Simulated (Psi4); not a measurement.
**BSiH5 (boranylsilane) at TPSS/def2-TZVP**

Aim: the vertical singlet–triplet gap of BSiH5 (boranylsilane) at TPSS/def2-TZVP, from 2 runs. Input form: a Python script.

Program for the calculation: Psi4 1.11.

### Step 1. The molecule

BSiH5: 7 atoms, total charge 0, spin state singlet. As SMILES, `B[SiH3]`. Geometry: relaxed at PBE0-D4/def2-TZVP.

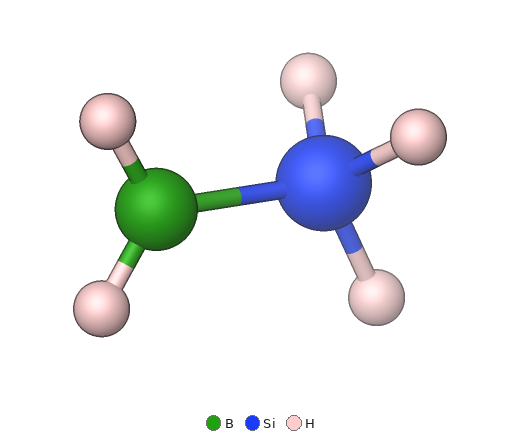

The structure, seen from a chosen angle (boron green, silicon blue, hydrogen pink).

### Step 2. A single-point energy at TPSS/def2-TZVP

The input, bh5si.xyz:

```xyz
7
BH5Si
B     -0.043200    -1.189000     0.204300
Si     0.089100     0.785300    -0.148500
H     -1.126000    -1.690600     0.290100
H      0.906400    -1.902500     0.335400
H     -0.616000     1.093400    -1.427200
H     -0.623600     1.516700     0.939600
H      1.474500     1.318800    -0.239500
```

The input, run.py:

```python
import psi4

psi4.set_memory(2200000000)
psi4.set_num_threads(1)
psi4.core.set_output_file('bh5si.out', False)

with open('bh5si.xyz') as f:
    atoms = ''.join(f.readlines()[2:])
mol = psi4.geometry('0 1\n' + atoms + 'symmetry c1')

psi4.set_options({
    'puream': True,
    'e_convergence': 1e-09,
    'd_convergence': 1e-08,
    'scf_type': 'pk',
    'dft_radial_points': 99,
    'dft_spherical_points': 590,
})

e, wfn = psi4.energy("tpss/def2-TZVP", molecule=mol, return_wfn=True)
psi4.oeprop(wfn, "MAYER_INDICES", "QUADRUPOLE", "LOWDIN_CHARGES", title="TPSS")
print(f'tpss/def2-TZVP energy: {e:.10f} Eh')
for k, v in sorted(psi4.core.scalar_variables().items()):
    print(f'{k:45s} {v:18.10f}')
```

Launch:

```console
$ python run.py
```

bh5si.out:

```text
[...]
  Running in c1 symmetry.
[...]
  Nuclear repulsion =   47.564448936710967
[...]
  Multiplicity = 1
[...]
  Nalpha       = 12
  Nbeta        = 12
[...]
    Number of basis functions: 98
[...]
   @RKS iter   1:  -317.23724659114436   -4.85794e-01   4.57677e-03 ADIIS/DIIS
[...]
   @RKS iter  10:  -317.35190955631850   -1.30740e-12   3.77576e-09 DIIS
[...]
    Orbital Energies [Eh]
    ---------------------
    Doubly Occupied:
       1A    -65.657002     2A     -6.614462     3A     -5.096613
       4A     -3.470654     5A     -3.470398     6A     -3.469355
       7A     -0.515463     8A     -0.443059     9A     -0.337989
      10A     -0.320905    11A     -0.303944    12A     -0.271739
[...]
  @RKS Final Energy:  -317.35190955631850
   => Energetics <=
    Nuclear Repulsion Energy =             47.5644489367109671
    One-Electron Energy =                -531.5596311066260569
    Two-Electron Energy =                 193.4934014981285486
    DFT Exchange-Correlation Energy =     -26.8501288845319586
    Empirical Dispersion Energy =           0.0000000000000000
    VV10 Nonlocal Energy =                  0.0000000000000000
    Total Energy =                       -317.3519095563185033
[...]
 Multipole Moments:
 ------------------------------------------------------------------------------------
     Multipole            Electronic (a.u.)      Nuclear  (a.u.)        Total (a.u.)
 ------------------------------------------------------------------------------------
 L = 1.  Multiply by 2.5417464519 to convert [e a0] to [Debye]
 Dipole X            :          0.1212740           -0.1158999            0.0053741
 Dipole Y            :         -0.8069148            0.6794414           -0.1274734
 Dipole Z            :          0.1449430           -0.1220477            0.0228953
 Magnitude           :                                                    0.1296247
 L = 2.  Multiply by 1.3450342976 to convert [e a0^2] to [Debye ang]
 Quadrupole XX       :        -35.9636365           18.2370790          -17.7265576
 Quadrupole XY       :         -5.4795768            5.3746196           -0.1049572
[...]
```

Standard output:

```text
tpss/def2-TZVP energy: -317.3519095563 Eh
CURRENT ENERGY                                   -317.3519095563
CURRENT REFERENCE ENERGY                         -317.3519095563
DD SOLVATION ENERGY                                 0.0000000000
DFT FUNCTIONAL TOTAL ENERGY                      -317.3519095563
DFT TOTAL ENERGY                                 -317.3519095563
DFT VV10 ENERGY                                     0.0000000000
DFT XC ENERGY                                     -26.8501288845
GRID ELECTRONS ALPHA                               11.9999999695
GRID ELECTRONS BETA                                11.9999999695
GRID ELECTRONS TOTAL                               23.9999999390
NUCLEAR REPULSION ENERGY                           47.5644489367
ONE-ELECTRON ENERGY                              -531.5596311066
PCM POLARIZATION ENERGY                             0.0000000000
PE ENERGY                                           0.0000000000
SCF ITERATION ENERGY                             -317.3519095563
SCF ITERATIONS                                     10.0000000000
SCF TOTAL ENERGY                                 -317.3519095563
TWO-ELECTRON ENERGY                               193.4934014981
XC GRID RADIAL POINTS                              99.0000000000
XC GRID SPHERICAL POINTS                          590.0000000000
XC GRID TOTAL POINTS                           391230.0000000000
```

Run time: 25 s. Hardware: 1 thread of AMD EPYC 9B45 (Zen 5), shared host; peak memory 1.2 GiB.

### Step 3. The triplet

bh5si.xyz is that of step 2.

The input, calc.py:

```python
import psi4

psi4.set_memory(2200000000)
psi4.set_num_threads(1)
psi4.set_output_file('run.log', False)

with open('bh5si.xyz') as f:
    atoms = ''.join(f.readlines()[2:])
mol = psi4.geometry('0 3\n' + atoms + 'symmetry c1')

options = {'reference': 'uks', 'puream': True, 'e_convergence': 1e-09, 'd_convergence': 1e-08, 'scf_type': 'pk', 'dft_radial_points': 99, 'dft_spherical_points': 590, 'maxiter': 100}
psi4.set_options(options)

energy_value, wavefunction = psi4.energy('tpss/def2-TZVP', molecule=mol, return_wfn=True)
print('E =', round(energy_value, 9))
```

Launch:

```console
$ python calc.py
```

run.log:

```text
[...]
  Running in c1 symmetry.
[...]
  Nuclear repulsion =   47.564448936710967
[...]
  Multiplicity = 3
[...]
  Nalpha       = 13
  Nbeta        = 11
[...]
    Number of basis functions: 98
[...]
   @UKS iter   1:  -316.93179724564891   -1.80345e-01   6.15867e-03 ADIIS/DIIS
[...]
   @UKS iter  15:  -317.23265257329354   -2.95586e-12   2.58974e-09 DIIS
[...]
   @S^2 Observed:                2.005791684E+00
[...]
    Orbital Energies [Eh]
    ---------------------
    Alpha Occupied:
       1A    -65.721083     2A     -6.593790     3A     -5.155539
       4A     -3.534418     5A     -3.527542     6A     -3.527122
       7A     -0.556356     8A     -0.458450     9A     -0.357469
      10A     -0.350176    11A     -0.319447    12A     -0.314789
      13A     -0.155610
    Alpha Virtual:
      14A     -0.005406    15A      0.005714    16A      0.018577
      17A      0.019296    18A      0.076517    19A      0.087638
      20A      0.105728    21A      0.117682    22A      0.128460
      23A      0.148726    24A      0.159473    25A      0.162183
[...]
  @UKS Final Energy:  -317.23265257329354
   => Energetics <=
    Nuclear Repulsion Energy =             47.5644489367109671
    One-Electron Energy =                -530.7477849591252834
    Two-Electron Energy =                 192.7692415488096458
    DFT Exchange-Correlation Energy =     -26.8185580996888859
    Empirical Dispersion Energy =           0.0000000000000000
    VV10 Nonlocal Energy =                  0.0000000000000000
    Total Energy =                       -317.2326525732935352
[...]
 Multipole Moments:
 ------------------------------------------------------------------------------------
     Multipole            Electronic (a.u.)      Nuclear  (a.u.)        Total (a.u.)
 ------------------------------------------------------------------------------------
 L = 1.  Multiply by 2.5417464519 to convert [e a0] to [Debye]
 Dipole X            :          0.1680199           -0.1158999            0.0521201
 Dipole Y            :         -0.0535256            0.6794414            0.6259158
 Dipole Z            :          0.0102931           -0.1220477           -0.1117546
 Magnitude           :                                                    0.6379468
[...]
```

The script printed:

```text
E = -317.232652573
```

Run time: 62 s. Hardware: 1 thread of AMD EPYC 9B45 (Zen 5), shared host; peak memory 1.2 GiB.

### Step 4. Outcome

At TPSS/def2-TZVP:

```
                                        quantity          value
                           singlet: total energy  -317.35191 Eh
                          singlet: dipole moment         0.33 D
                            singlet: HOMO energy       -7.39 eV
                            singlet: LUMO energy       -3.23 eV
                          singlet: HOMO–LUMO gap        4.16 eV
                           triplet: total energy  -317.23265 Eh
                          triplet: dipole moment         1.62 D
     triplet: HOMO energy (highest over α and β)       -4.23 eV
                                   triplet: ⟨S²⟩          2.006
vertical energy of the triplet above the singlet       3.245 eV
```

**Reading.** At this shape the triplet lies 3.25 eV (75 kcal/mol) above the singlet.
